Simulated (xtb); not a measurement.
# Geometry relaxation of C$_{4}$H$_{6}$OS (charge +1) (part 1 of 5)

- system: C$_{4}$H$_{6}$OS, charge +1, multiplicity 2
- method: GFN2-xTB (xtb 6.7.1)

The geometry comes from this level: PBE0-D4/def2-TZVP.

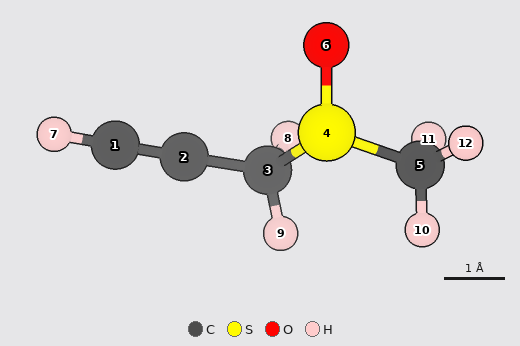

**Figure 1.** The input geometry (ball-and-stick view, seen at a tilt; atoms are numbered from 1 in the order of the input). Bond lengths as drawn: C–C 1.20 to 1.44 Å, C–H 1.06 to 1.09 Å, C–S 1.80 to 1.84 Å and O–S 1.48 Å.

Input (geom.xyz):
```
12
start
C      1.313000     2.119900    -1.822000
C      1.026300     1.156100    -1.168500
C      0.645900     0.011200    -0.380100
S     -1.082200     0.186600     0.223600
C     -1.120500    -1.420000     1.035200
O     -1.065500     1.200500     1.295900
H      1.573300     2.977700    -2.395800
H      1.271300    -0.088700     0.512200
H      0.695700    -0.911400    -0.965900
H     -1.050300    -2.217600     0.293500
H     -0.309100    -1.481200     1.762300
H     -2.080100    -1.478400     1.548700
```

File detailed.inp:
```
$chrg 1
$spin 1
$opt
   maxcycle=50
   hlow=0.05
   maxdispl=0.1
$end
```

Machine: 1 thread of Arm Neoverse N1, 98 GiB of memory available, shared host.

Launched with:
```bash
xtb geom.xyz --pop --wbo -I detailed.inp --gfn 2 --opt > out.txt 2> xtb.err
```

The program's output:
```
* xtb version 6.7.1
   ID    Z sym.   atoms
    1    6 C      1-3, 5
    2   16 S      4
    3    8 O      6
    4    1 H      7-12

           -------------------------------------------------
          |                Calculation Setup                |
           -------------------------------------------------

          program call               : xtb geom.xyz --pop --wbo -I detailed.inp --gfn 2 --opt
          coordinate file            : geom.xyz
          omp threads                :                     1

           -------------------------------------------------
          |                 G F N 2 - x T B                 |
           -------------------------------------------------

      * Hamiltonian:
        H0-scaling (s, p, d)           1.850000    2.230000    2.230000
        zeta-weighting                 0.500000
      * Dispersion:
        s8                             2.700000
        a1                             0.520000
        a2                             5.000000
        s9                             5.000000
      * Repulsion:
        kExp                           1.500000    1.000000
        rExp                           1.000000
      * Coulomb:
        alpha                          2.000000
        third order                    shell-resolved
        anisotropic                    true
        a3                             3.000000
        a5                             4.000000
        cn-shift                       1.200000
        cn-exp                         4.000000
        max-rad                        5.000000

          ...................................................
          :                      SETUP                      :
          :.................................................:
          :  # basis functions                  36          :
          :  # atomic orbitals                  35          :
          :  # shells                           19          :
          :  # electrons                        33          :
          :  max. iterations                   250          :
          :  Hamiltonian                  GFN2-xTB          :
          :  restarted?                      false          :
          :  GBSA solvation                  false          :
          :  PC potential                    false          :
          :  electronic temp.          300.0000000     K    :
          :  accuracy                    1.0000000          :
          :  -> integral cutoff          0.2500000E+02      :
          :  -> integral neglect         0.1000000E-07      :
          :  -> SCF convergence          0.1000000E-05 Eh   :
          :  -> wf. convergence          0.1000000E-03 e    :
          :  Broyden damping             0.4000000          :
          :  net charge                          1          :
          :  unpaired electrons                  1          :
          ...................................................

 iter      E             dE          RMSdq      gap      omega  full diag
   1    -18.5739152 -0.185739E+02  0.680E+00    5.36       0.0  T
   2    -18.5696433  0.427183E-02  0.437E+00    5.39       1.0  T
   3    -18.4818062  0.878371E-01  0.317E+00    4.49       1.0  T
   4    -18.5922501 -0.110444E+00  0.130E+00    5.29       1.0  T
   5    -18.6058109 -0.135608E-01  0.535E-01    5.38       1.0  T
   6    -18.6057691  0.418105E-04  0.356E-01    5.35       1.0  T
   7    -18.6066630 -0.893870E-03  0.119E-01    5.37       1.0  T
   8    -18.6066616  0.136436E-05  0.762E-02    5.37       1.0  T
   9    -18.6067042 -0.425921E-04  0.229E-02    5.38       1.3  T
  10    -18.6067072 -0.303083E-05  0.619E-03    5.38       4.7  T
  11    -18.6067073 -0.354359E-07  0.267E-03    5.37      10.8  T
  12    -18.6067073  0.165280E-07  0.242E-03    5.38      11.9  T
  13    -18.6067073 -0.594839E-07  0.701E-04    5.38      41.2  T
  14    -18.6067073 -0.509840E-08  0.300E-04    5.38      96.3  T

   *** convergence criteria satisfied after 14 iterations ***

         #    Occupation            Energy/Eh            Energy/eV
      -------------------------------------------------------------
         1        2.0000           -0.9859651             -26.8295
       ...           ...                  ...                  ...
        11        2.0000           -0.6821610             -18.5625
        12        2.0000           -0.6772941             -18.4301
        13        2.0000           -0.6698743             -18.2282
        14        2.0000           -0.6491562             -17.6644
        15        2.0000           -0.6199091             -16.8686
        16        1.9999           -0.6174593             -16.8019
        17        1.0001           -0.5997797             -16.3208 (HOMO)
        18                         -0.4022504             -10.9458 (LUMO)
        19                         -0.3771068             -10.2616
        20                         -0.3589315              -9.7670
        21                         -0.3516236              -9.5682
        22                         -0.2576389              -7.0107
       ...                                ...                  ...
        35                          1.2125107              32.9941
      -------------------------------------------------------------
                  HL-Gap            0.1975293 Eh            5.3750 eV
             Fermi-level           -0.5547999 Eh          -15.0969 eV

 SCC (total)                   0 d,  0 h,  0 min,  0.011 sec
 SCC setup                      ...        0 min,  0.000 sec (  0.927%)
 Dispersion                     ...        0 min,  0.000 sec (  0.735%)
 classical contributions        ...        0 min,  0.000 sec (  0.110%)
 integral evaluation            ...        0 min,  0.001 sec ( 11.339%)
 iterations                     ...        0 min,  0.007 sec ( 60.481%)
 molecular gradient             ...        0 min,  0.003 sec ( 24.985%)
 printout                       ...        0 min,  0.000 sec (  1.283%)

         :::::::::::::::::::::::::::::::::::::::::::::::::::::
         ::                     SUMMARY                     ::
         :::::::::::::::::::::::::::::::::::::::::::::::::::::
         :: total energy             -18.336571559944 Eh    ::
         :: gradient norm              0.069831217189 Eh/a0 ::
         :: HOMO-LUMO gap              5.375047081348 eV    ::
         ::.................................................::
         :: SCC energy               -18.606710674549 Eh    ::
         :: -> isotropic ES            0.122337666840 Eh    ::
         :: -> anisotropic ES         -0.012673821092 Eh    ::
         :: -> anisotropic XC          0.016473978965 Eh    ::
         :: -> dispersion             -0.006894976357 Eh    ::
         :: repulsion energy           0.270139114605 Eh    ::
         :: add. restraining           0.000000000000 Eh    ::
         :: total charge               1.000000000000 e     ::
         :::::::::::::::::::::::::::::::::::::::::::::::::::::

      -----------------------------------------------------------
     |                   =====================                   |
     |                        A N C O P T                        |
     |                   =====================                   |
     |               Approximate Normal Coordinate               |
     |                Rational Function Optimizer                |
      -----------------------------------------------------------

          ...................................................
          :                      SETUP                      :
          :.................................................:
          :   optimization level            normal          :
          :   max. optcycles                    50          :
          :   ANC micro-cycles                  20          :
          :   degrees of freedom                30          :
          :.................................................:
          :   RF solver                   davidson          :
          :   write xtbopt.log                true          :
          :   linear?                        false          :
          :   energy convergence         0.5000000E-05 Eh   :
          :   grad. convergence          0.1000000E-02 Eh/α :
          :   maximum RF displ.          0.1000000          :
          :   Hlow (freq-cutoff)         0.5000000E-01      :
          :   Hmax (freq-cutoff)         5.0000000          :
          :   S6 in model hess.         20.0000000          :
          ...................................................

generating ANC from exact Hessian ...
Using Lindh-Hessian (1995)
 Shifting diagonal of input Hessian by    4.9264854310484961E-002
 Lowest  eigenvalues of input Hessian
    0.000000    0.000000    0.000000    0.000000    0.000000    0.000000
    0.050000    0.050501    0.055126    0.058332    0.060777    0.064756
    0.089486    0.095128    0.098942    0.107419    0.139188    0.148423
 Highest eigenvalues
    1.139096    1.156693    1.185520    1.202776    2.450682    2.573072

........................................................................
.............................. CYCLE    1 ..............................
........................................................................

 iter      E             dE          RMSdq      gap      omega  full diag
   1    -18.6067073 -0.186067E+02  0.583E-05    5.38       0.0  T
   2    -18.6067073  0.546123E-10  0.677E-05    5.38     426.7  T
   3    -18.6067073 -0.574403E-10  0.404E-05    5.38     713.8  T
     SCC iter.                  ...        0 min,  0.002 sec
     gradient                   ...        0 min,  0.003 sec
 * total energy  :   -18.3365716 Eh     change       -0.1052857E-08 Eh
   gradient norm :     0.0698297 Eh/α   predicted     0.0000000E+00 (-100.00%)
   displ. norm   :     0.1582329 α      lambda       -0.4282353E-02
   maximum displ.:     0.0889908 α      in ANC's #6, #3, #9, ...

........................................................................
.............................. CYCLE    2 ..............................
........................................................................

 iter      E             dE          RMSdq      gap      omega  full diag
   1    -18.6116827 -0.186117E+02  0.205E-01    5.23       0.0  T
   2    -18.6116874 -0.469485E-05  0.103E-01    5.23       1.0  T
   3    -18.6116189  0.685608E-04  0.785E-02    5.24       1.0  T
   4    -18.6116939 -0.750088E-04  0.266E-02    5.24       1.1  T
   5    -18.6116957 -0.180218E-05  0.151E-02    5.23       1.9  T
   6    -18.6116981 -0.241061E-05  0.508E-03    5.24       5.7  T
   7    -18.6116983 -0.207817E-06  0.176E-03    5.24      16.4  T
   8    -18.6116983 -0.277988E-08  0.658E-04    5.24      43.8  T
   9    -18.6116983 -0.410395E-09  0.183E-04    5.24     157.4  T
     SCC iter.                  ...        0 min,  0.004 sec
     gradient                   ...        0 min,  0.003 sec
 * total energy  :   -18.3399041 Eh     change       -0.3332512E-02 Eh
   gradient norm :     0.0404652 Eh/α   predicted    -0.2194786E-02 ( -34.14%)
   displ. norm   :     0.1919618 α      lambda       -0.3785803E-02
   maximum displ.:     0.1000000 α      in ANC's #3, #6, #8, ...

........................................................................
.............................. CYCLE    3 ..............................
........................................................................

 iter      E             dE          RMSdq      gap      omega  full diag
   1    -18.6203824 -0.186204E+02  0.257E-01    4.96       0.0  T
   2    -18.6203716  0.107827E-04  0.155E-01    4.97       1.0  T
   3    -18.6201075  0.264123E-03  0.155E-01    4.96       1.0  T
   4    -18.6204220 -0.314470E-03  0.447E-02    4.97       1.0  T
   5    -18.6204382 -0.162678E-04  0.148E-02    4.97       1.9  T
   6    -18.6204383 -0.946749E-07  0.611E-03    4.97       4.7  T
   7    -18.6204386 -0.327250E-06  0.230E-03    4.97      12.6  T
   8    -18.6204387 -0.209582E-07  0.101E-03    4.97      28.4  T
   9    -18.6204387 -0.802427E-09  0.378E-04    4.97      76.4  T
  10    -18.6204387 -0.924508E-09  0.116E-04    4.97     249.5  T
     SCC iter.                  ...        0 min,  0.004 sec
     gradient                   ...        0 min,  0.003 sec
 * total energy  :   -18.3419740 Eh     change       -0.2069966E-02 Eh
   gradient norm :     0.0124573 Eh/α   predicted    -0.1867792E-02 (  -9.77%)
   displ. norm   :     0.0935752 α      lambda       -0.4999156E-03
   maximum displ.:     0.0607306 α      in ANC's #3, #6, #8, ...

........................................................................
.............................. CYCLE    4 ..............................
........................................................................

 iter      E             dE          RMSdq      gap      omega  full diag
   1    -18.6204130 -0.186204E+02  0.803E-02    4.86       0.0  T
   2    -18.6204179 -0.487228E-05  0.476E-02    4.86       1.0  T
   3    -18.6204158  0.210691E-05  0.192E-02    4.86       1.5  T
   4    -18.6204179 -0.217160E-05  0.139E-02    4.87       2.1  T
   5    -18.6204193 -0.138668E-05  0.474E-03    4.86       6.1  T
   6    -18.6204193  0.319725E-07  0.251E-03    4.86      11.5  T
   7    -18.6204193 -0.616106E-07  0.837E-04    4.86      34.5  T
   8    -18.6204193 -0.601764E-08  0.286E-04    4.86     101.0  T
     SCC iter.                  ...        0 min,  0.004 sec
     gradient                   ...        0 min,  0.003 sec
 * total energy  :   -18.3423379 Eh     change       -0.3638608E-03 Eh
   gradient norm :     0.0091803 Eh/α   predicted    -0.2521456E-03 ( -30.70%)
   displ. norm   :     0.1113596 α      lambda       -0.3589135E-03
   maximum displ.:     0.0785664 α      in ANC's #3, #6, #8, ...

........................................................................
.............................. CYCLE    5 ..............................
........................................................................

 iter      E             dE          RMSdq      gap      omega  full diag
   1    -18.6188735 -0.186189E+02  0.759E-02    4.77       0.0  T
   2    -18.6188726  0.978767E-06  0.475E-02    4.77       1.0  T
   3    -18.6188381  0.344952E-04  0.540E-02    4.78       1.0  T
   4    -18.6188786 -0.405641E-04  0.743E-03    4.78       3.9  T
   5    -18.6188785  0.150136E-06  0.634E-03    4.78       4.6  T
   6    -18.6188787 -0.234585E-06  0.195E-03    4.78      14.8  T
   7    -18.6188787 -0.274839E-07  0.101E-03    4.78      28.6  T
   8    -18.6188787 -0.641996E-08  0.282E-04    4.78     102.5  T
   9    -18.6188787 -0.323439E-10  0.837E-05    4.78     345.0  T
     SCC iter.                  ...        0 min,  0.004 sec
     gradient                   ...        0 min,  0.003 sec
 * total energy  :   -18.3425695 Eh     change       -0.2316126E-03 Eh
   gradient norm :     0.0061207 Eh/α   predicted    -0.1816830E-03 ( -21.56%)
   displ. norm   :     0.0670271 α      lambda       -0.1079595E-03
   maximum displ.:     0.0504006 α      in ANC's #3, #6, #4, ...

........................................................................
.............................. CYCLE    6 ..............................
........................................................................

 iter      E             dE          RMSdq      gap      omega  full diag
   1    -18.6179127 -0.186179E+02  0.424E-02    4.74       0.0  T
   2    -18.6179102  0.248029E-05  0.314E-02    4.74       1.0  T
   3    -18.6179086  0.158453E-05  0.250E-02    4.75       1.2  T
   4    -18.6179154 -0.679506E-05  0.659E-03    4.74       4.4  T
   5    -18.6179157 -0.218691E-06  0.339E-03    4.74       8.5  T
   6    -18.6179157 -0.840057E-07  0.180E-03    4.74      16.0  T
   7    -18.6179158 -0.224447E-07  0.370E-04    4.74      78.0  T
   8    -18.6179158 -0.290520E-09  0.154E-04    4.74     186.9  T
     SCC iter.                  ...        0 min,  0.003 sec
     gradient                   ...        0 min,  0.003 sec
 * total energy  :   -18.3426461 Eh     change       -0.7663206E-04 Eh
   gradient norm :     0.0041151 Eh/α   predicted    -0.5422128E-04 ( -29.24%)
   displ. norm   :     0.0650227 α      lambda       -0.7597623E-04
   maximum displ.:     0.0488429 α      in ANC's #3, #6, #4, ...

........................................................................
.............................. CYCLE    7 ..............................
........................................................................
```

Run time: the xtb run behind this (12 atoms in its input) took 0.29 s of wall time on one thread of Arm Neoverse N1. The machine was shared with other jobs.
